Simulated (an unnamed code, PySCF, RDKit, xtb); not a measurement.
# GaAlSiNH3: from the formula to a structure, part 3 of 3

Task: start from the formula GaAlSiNH3, draw up candidate structures, narrow them down in stages, and characterise the one that lies lowest at 200 K.

xtb, the unnamed code and PySCF; isolated molecules. The steps go on from the part before.

## (14) Density, orbitals and dipole (PBE0/def2-TZVPD)

Contents of input.yaml:

```yaml
crystal:
  periodic: [false, false, false]
  atoms:
    - {symbol: Al, position_ang: [-1.789850, -0.349679, 0.268724]}
    - {symbol: Ga, position_ang: [-1.192257, 2.780650, -1.224749]}
    - {symbol: "N", position_ang: [-0.771104, 1.195262, -0.200344]}
    - {symbol: Si, position_ang: [0.617657, 0.651919, 0.611609]}
    - {symbol: H, position_ang: [-1.959695, -1.443345, -0.871095]}
    - {symbol: H, position_ang: [-2.823397, -0.165724, 1.461235]}
    - {symbol: H, position_ang: [-0.185829, -0.751418, 1.082788]}
basis:
  gaussian: {orbitals: def2-TZVPD}
hamiltonian: {xc: pbe0}
output: {forces: true, orbitals: {seedname: orbitals}}
```

Command:

```sh
$ dft run input.yaml --threads 1 --pin off --max-ram 2610MiB --events-out events.jsonl --progress --plain --runs-dir runs
```

Output, cut to the lines that bear on the results:

```text
Warning: RAYON_NUM_THREADS=1 ignored (pool sized by the plan → 1); use --threads N
Functional definition: PBE0
  name "PBE0"
[...]
1346 factors; their error is unknown
[...]
mean field -68377.87813568 eV, -2512.8406732959 hartree, gradient 5.2e-5 eV, S^2 0.000000; 0 other end points of the search recorded, 0 dependent functions left out
[...]
reference -68377.87817319 eV, -2512.8406746742 hartree; 34, 34 occupied and 170, 170 virtual orbitals, 1346 factors
[...]
Atom 2 at    -0.771104     1.195262    -0.200344 Å, force     0.139662    -0.001565     0.052662 eV/Å
Atom 3 at     0.617657     0.651919     0.611609 Å, force    -0.639847     0.041244    -0.259584 eV/Å
Atom 4 at    -1.959695    -1.443345    -0.871095 Å, force    -0.001332     0.013368     0.016434 eV/Å
Atom 5 at    -2.823397    -0.165724     1.461235 Å, force     0.011175    -0.005089    -0.017318 eV/Å
Atom 6 at    -0.185829    -0.751418     1.082788 Å, force     0.027591    -0.022892     0.022781 eV/Å
Dipole moment:     0.215280     0.374575    -0.125460 e Å
```

Run time: 17 s. Hardware: 1 thread of Intel Xeon Platinum 8259CL at 2.50GHz (Skylake/Cascade Lake), shared host; peak memory 0.6 GiB.

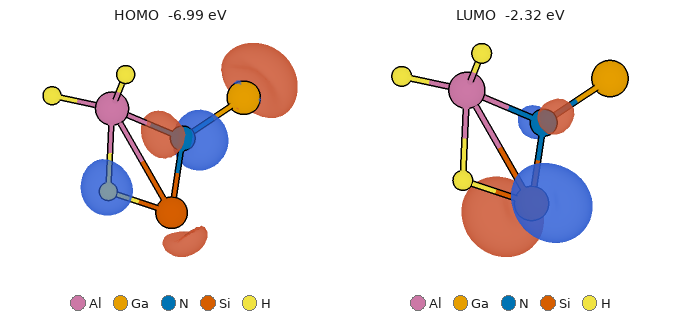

Frontier orbitals of this run, surfaces at ±0.2 Å^-3/2.

## (15) Frequencies after a tight-binding relaxation (GFN2-xTB)

Contents of start.xyz:

```xyz
7
c107ar
Al    -1.789850    -0.349679     0.268724
Ga    -1.192257     2.780650    -1.224749
N     -0.771104     1.195262    -0.200344
Si     0.617657     0.651919     0.611609
H     -1.959695    -1.443345    -0.871095
H     -2.823397    -0.165724     1.461235
H     -0.185829    -0.751418     1.082788
```

Command:

```sh
$ xtb start.xyz --gfn 2 --ohess tight
```

Output, cut to the lines that bear on the results:

```text
[...]
         ::                     SUMMARY                     ::
         :::::::::::::::::::::::::::::::::::::::::::::::::::::
         :: total energy              -8.511438671157 Eh    ::
         :: gradient norm              0.000148774766 Eh/a0 ::
         :: HOMO-LUMO gap              2.915191864708 eV    ::
         ::.................................................::
         :: SCC energy                -8.566374343537 Eh    ::
         :: -> isotropic ES            0.063651829969 Eh    ::
         :: -> anisotropic ES          0.006666555474 Eh    ::
         :: -> anisotropic XC         -0.010840023888 Eh    ::
         :: -> dispersion             -0.008212294253 Eh    ::
         :: repulsion energy           0.054935672380 Eh    ::
         :: add. restraining           0.000000000000 Eh    ::
         :: total charge               0.000000000000 e     ::
         :::::::::::::::::::::::::::::::::::::::::::::::::::::
[...]
          | TOTAL ENERGY               -8.511438671160 Eh   |
          | TOTAL ENTHALPY             -8.479918693206 Eh   |
          | TOTAL FREE ENERGY          -8.520362097458 Eh   |
          | GRADIENT NORM               0.000148852819 Eh/α |
[...]
```

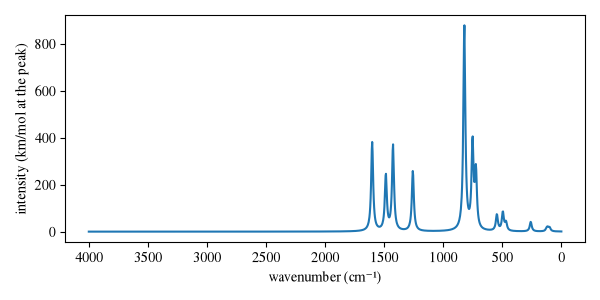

Harmonic infrared spectrum, unscaled, lines broadened by 10 cm⁻¹.

## (16) Electronic excitations (TD-B3LYP/def2-SVPD)

An in-house driver calls PySCF's response routines at TD-B3LYP/def2-SVPD; it has no typed input.

Output:

```text
coarse grid: 32720 points
cycle   1  E = -2512.8741706314  dE = -4.197e-01  |g| = 7.861e-01  |ddm| = 3.046e+00
cycle   2  E = -2512.1101768001  dE =  7.640e-01  |g| = 1.803e+00  |ddm| = 2.376e+00
cycle   3  E = -2512.9847603796  dE = -8.746e-01  |g| = 2.834e-01  |ddm| = 1.747e+00
cycle   4  E = -2513.0024567805  dE = -1.770e-02  |g| = 8.286e-02  |ddm| = 3.768e-01
cycle   5  E = -2513.0031806530  dE = -7.239e-04  |g| = 1.209e-02  |ddm| = 1.044e-01
cycle   6  E = -2513.0032392416  dE = -5.859e-05  |g| = 1.649e-03  |ddm| = 2.377e-02
cycle   7  E = -2513.0032400946  dE = -8.529e-07  |g| = 5.650e-04  |ddm| = 3.382e-03
final grid: 64216 points
cycle   8  E = -2513.0032852629  dE = -2.714e-09  |g| = 6.587e-04  |ddm| = 3.753e-03
cycle   9  E = -2513.0032851720  dE =  9.089e-08  |g| = 8.548e-04  |ddm| = 2.441e-03
cycle  10  E = -2513.0032854278  dE = -2.558e-07  |g| = 2.644e-04  |ddm| = 1.312e-03
cycle  11  E = -2513.0032854456  dE = -1.777e-08  |g| = 1.248e-05  |ddm| = 2.426e-04
cycle  12  E = -2513.0032854457  dE = -4.275e-11  |g| = 3.019e-06  |ddm| = 2.147e-05
converged SCF energy = -2513.0032854457

Static polarisability (au): isotropic 103.584, principal 82.885 108.734 119.132

Singlet excitations
state   eV       nm        f      main configurations
  1   3.4538    359.0   0.00072   H->L 0.98
  2   3.8635    320.9   0.03273   H-1->L 0.97
  3   4.1962    295.5   0.03877   H->L+1 0.56, H-2->L 0.39
  4   4.2526    291.5   0.06436   H-2->L 0.59, H->L+1 0.38
  5   4.5089    275.0   0.01940   H-1->L+1 0.93
  6   4.6561    266.3   0.01694   H-2->L+1 0.85, H->L+2 0.10
  7   4.6681    265.6   0.04904   H->L+2 0.82, H-2->L+1 0.12
  8   5.0660    244.7   0.04055   H-1->L+2 0.92

Triplet excitations (Tamm-Dancoff, eV): 2.6169 3.0985 3.2292
```

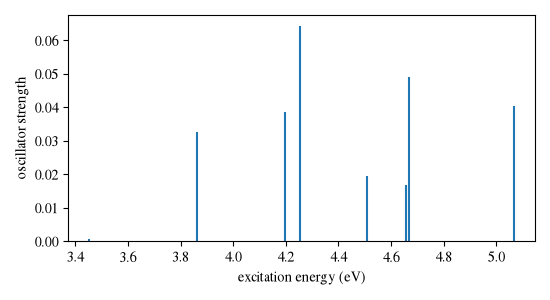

Vertical excitations as sticks.

The roots found:

| excited state | energy (eV) | strength |
| --- | --- | --- |
| 1 | 3.454 | 0.0007 |
| 2 | 3.864 | 0.0327 |
| 3 | 4.196 | 0.0388 |
| 4 | 4.253 | 0.0644 |
| 5 | 4.509 | 0.0194 |
| 6 | 4.656 | 0.0169 |
| 7 | 4.668 | 0.0490 |
| 8 | 5.066 | 0.0406 |

## (17) NMR shieldings (GIAO PBE0/pcSseg-1)

An in-house driver calls PySCF's response routines at GIAO PBE0/pcSseg-1; it has no typed input.

Output:

```text
coarse grid: 32720 points
cycle   1  E = -2512.4366429133  dE = -4.834e-01  |g| = 1.046e+00  |ddm| = 2.645e+00
cycle   2  E = -2511.9237537728  dE =  5.129e-01  |g| = 1.729e+00  |ddm| = 1.725e+00
cycle   3  E = -2512.5215228624  dE = -5.978e-01  |g| = 4.787e-01  |ddm| = 1.455e+00
cycle   4  E = -2512.5727273988  dE = -5.120e-02  |g| = 7.054e-02  |ddm| = 3.724e-01
cycle   5  E = -2512.5732097612  dE = -4.824e-04  |g| = 1.313e-02  |ddm| = 6.816e-02
cycle   6  E = -2512.5732425437  dE = -3.278e-05  |g| = 2.860e-03  |ddm| = 1.608e-02
cycle   7  E = -2512.5732441259  dE = -1.582e-06  |g| = 5.846e-04  |ddm| = 4.199e-03
final grid: 64216 points
cycle   8  E = -2512.5733121989  dE = -4.425e-08  |g| = 5.844e-04  |ddm| = 2.334e-03
cycle   9  E = -2512.5733121864  dE =  1.249e-08  |g| = 6.811e-04  |ddm| = 1.994e-03
cycle  10  E = -2512.5733123094  dE = -1.230e-07  |g| = 1.625e-04  |ddm| = 9.329e-04
cycle  11  E = -2512.5733123154  dE = -5.906e-09  |g| = 3.519e-05  |ddm| = 1.448e-04
cycle  12  E = -2512.5733123156  dE = -2.856e-10  |g| = 4.927e-06  |ddm| = 3.107e-05
converged SCF energy = -2512.5733123156

GIAO shielding tensors (ppm)
atom      isotropic    diamagn.    paramagn.     s11        s22        s33       span
  0 Al     496.217     794.435    -298.218    389.864    397.229    701.558    311.694
  1 Ga    1638.270    2636.542    -998.272   1090.029   1311.480   2513.300   1423.272
  2 N     -109.865     331.557    -441.422   -360.291    -64.383     95.079    455.371
  3 Si     179.477     878.027    -698.550   -286.861    389.742    435.551    722.412
  4 H       27.412      28.793      -1.381     23.768     25.386     33.082      9.314
  5 H       27.412      28.374      -0.962     23.768     25.386     33.082      9.314
  6 H       23.356      30.448      -7.092     21.340     23.232     25.496      4.156
```

Isotropic shieldings (absolute, not shifts):

| atoms | shielding (ppm) |
| --- | --- |
| Al1 | 496.2 |
| Ga2 | 1638.3 |
| N3 | -109.9 |
| Si4 | 179.5 |
| H5 | 27.41 |
| H6 | 27.41 |
| H7 | 23.36 |

## (18) The cation at the same geometry (PBE0/def2-TZVPD)

input.yaml, as its differences from that of step 14:

```diff
@@ -11,4 +11,9 @@
 basis:
-  gaussian: {orbitals: def2-TZVPD}
-hamiltonian: {xc: pbe0}
-output: {forces: true, orbitals: {seedname: orbitals}}
+  gaussian:
+    orbitals: def2-TZVPD
+total_charge: 1
+magnetization:
+  spin_polarized: true
+  initial_magnetization: 1
+hamiltonian:
+  xc: {name: PBE0}
```

Command:

```sh
$ dft run input.yaml --threads 1 --pin off --max-ram 2610MiB --events-out events.jsonl --progress --plain --runs-dir runs
```

Output, cut to the lines that bear on the results:

```text
Warning: RAYON_NUM_THREADS=1 ignored (pool sized by the plan → 1); use --threads N
Functional definition: PBE0
  name "PBE0"
[...]
1346 factors; their error is unknown
[...]
mean field -68369.15193005 eV, -2512.5199911537 hartree, gradient 1.1e-5 eV, S^2 0.761214; 5 other end points of the search recorded, 0 dependent functions left out
reference -68369.15196401 eV, -2512.5199924016 hartree; 34, 33 occupied and 170, 171 virtual orbitals, 1346 factors
Total energy: -68369.15196401 eV, -2512.5199924016 hartree
```

Wall time 61 s (1 thread of Intel Xeon Platinum 8259CL at 2.50GHz (Skylake/Cascade Lake), shared host); peak memory 0.78 GiB.

Difference from the parent: 8.73 eV.

## (19) The anion at the same geometry (PBE0/def2-TZVPD)

input.yaml, as its differences from that of step 18:

```diff
@@ -5,3 +5,3 @@
     - {symbol: Ga, position_ang: [-1.192257, 2.780650, -1.224749]}
-    - {symbol: "N", position_ang: [-0.771104, 1.195262, -0.200344]}
+    - {symbol: N, position_ang: [-0.771104, 1.195262, -0.200344]}
     - {symbol: Si, position_ang: [0.617657, 0.651919, 0.611609]}
@@ -13,3 +13,7 @@
     orbitals: def2-TZVPD
-total_charge: 1
+total_charge: -1
+hamiltonian:
+  xc: pbe0
+scf:
+  lower_state_search: "off"
 magnetization:
@@ -17,3 +21 @@
   initial_magnetization: 1
-hamiltonian:
-  xc: {name: PBE0}
```

Command:

```sh
$ dft run input.yaml --threads 1 --pin off --max-ram 2610MiB --events-out events.jsonl --progress --plain --runs-dir runs
```

Output, cut to the lines that bear on the results:

```text
Warning: RAYON_NUM_THREADS=1 ignored (pool sized by the plan → 1); use --threads N
Functional definition: PBE0
  name "PBE0"
[...]
1346 factors; their error is unknown
[...]
mean field -68378.69496181 eV, -2512.8706911023 hartree, gradient 4.5e-6 eV, S^2 0.763550; 0 other end points of the search recorded, 0 dependent functions left out
reference -68378.69500168 eV, -2512.8706925675 hartree; 35, 34 occupied and 169, 170 virtual orbitals, 1346 factors
Total energy: -68378.69500168 eV, -2512.8706925675 hartree
Checks for a lower state left out: stability, starts, cluster_reference, orbital_swaps, neighbouring_geometries, increment
```

Run time: 17 s. Hardware: 1 thread of Intel Xeon Platinum 8259CL at 2.50GHz (Skylake/Cascade Lake), shared host; peak memory 0.65 GiB.

Parent less the species with the added electron: 0.82 eV.

## (20) The triplet at the same geometry (PBE0/def2-TZVPD)

Contents of input.yaml:

```yaml
crystal:
  periodic: [false, false, false]
  atoms:
    - {symbol: Al, position_ang: [-1.789850, -0.349679, 0.268724]}
    - {symbol: Ga, position_ang: [-1.192257, 2.780650, -1.224749]}
    - {symbol: "N", position_ang: [-0.771104, 1.195262, -0.200344]}
    - {symbol: Si, position_ang: [0.617657, 0.651919, 0.611609]}
    - {symbol: H, position_ang: [-1.959695, -1.443345, -0.871095]}
    - {symbol: H, position_ang: [-2.823397, -0.165724, 1.461235]}
    - {symbol: H, position_ang: [-0.185829, -0.751418, 1.082788]}
basis:
  gaussian:
    orbitals: def2-TZVPD
magnetization:
  spin_polarized: true
  initial_magnetization: 2
hamiltonian:
  xc: {name: PBE0}
```

Command:

```sh
$ dft run input.yaml --threads 1 --pin off --max-ram 2610MiB --events-out events.jsonl --progress --plain --runs-dir runs
```

Output, cut to the lines that bear on the results:

```text
Warning: RAYON_NUM_THREADS=1 ignored (pool sized by the plan → 1); use --threads N
Functional definition: PBE0
  name "PBE0"
[...]
1346 factors; their error is unknown
[...]
mean field -68375.37346521 eV, -2512.7486283537 hartree, gradient 2.3e-5 eV, S^2 2.006745; 2 other end points of the search recorded, 0 dependent functions left out
reference -68375.37350432 eV, -2512.7486297911 hartree; 35, 33 occupied and 169, 171 virtual orbitals, 1346 factors
Total energy: -68375.37350432 eV, -2512.7486297911 hartree
```

Run time: 37 s. Hardware: 1 thread of Intel Xeon Platinum 8259CL at 2.50GHz (Skylake/Cascade Lake), shared host; peak memory 0.74 GiB.

It lies 2.50 eV above the singlet.

## (21) Results

What follows sums up all 3 parts.

| quantity | value |
| --- | --- |
| lowest structure found | hydrogen-bridged, singlet, Cs |
| next finalist | [AlH2][N]1[SiH][Ga]1 ‡, singlet, 1.4 kcal/mol higher in G |
| share at equilibrium, among the finalists | 96.8 % |
| funnel | 30 starts, 20 minima at GFN2-xTB, 8 screening runs, 4 rescued, 5 relaxed, 3 ranked |
| harmonic wavenumbers, lowest and highest (B3LYP/6-31G*) | 93 and 1931 cm⁻¹ |
| rotational constants, same geometry | 0.1586, 0.05041, 0.03895 cm⁻¹ |
| dipole moment (PBE0/def2-TZVPD) | 2.16 D |
| HOMO energy (PBE0/def2-TZVPD) | -6.99 eV |
| LUMO energy (PBE0/def2-TZVPD) | -2.32 eV |
| HOMO–LUMO gap (PBE0/def2-TZVPD) | 4.67 eV |
| lowest excitation (TD-B3LYP/def2-SVPD) | 3.45 eV (f = 0.001) |
| strongest of the states computed, same level | 4.25 eV (f = 0.064) |
| lowest triplet excitation, same level, Tamm-Dancoff | 2.62 eV |
| vertical ionisation energy | 8.73 eV |
| vertical electron affinity | 0.82 eV |
| vertical triplet less singlet | +2.50 eV |

a hydrogen-bridged structure, in which H7 bridges Si4 and Al1 (1.684 and 1.843 Å) comes out lowest. Its margin of 1.4 kcal/mol is inside the likely error of CCSD(T)/def2-SVP + MP2/def2-TZVPP - MP2/def2-SVP with harmonic terms (about 1.5 kcal/mol), so the order of the first two is not settled. B3LYP/6-31G*, HF/def2-SVP and MP2/def2-SVP already put its bonding pattern lowest among the structures in one piece. The search is not exhaustive (a finite list of starts, one conformer a finalist), so a lower isomer can't be ruled out. Patterns outside the rules of the enumeration were met only by chance. The lowest isomer need not be the one that is made and kept in a bottle, which depends on barriers.

‡ marks the bonded skeleton alone, with all bonds drawn single: no Lewis structure was assigned that passes a check against the bond lengths.
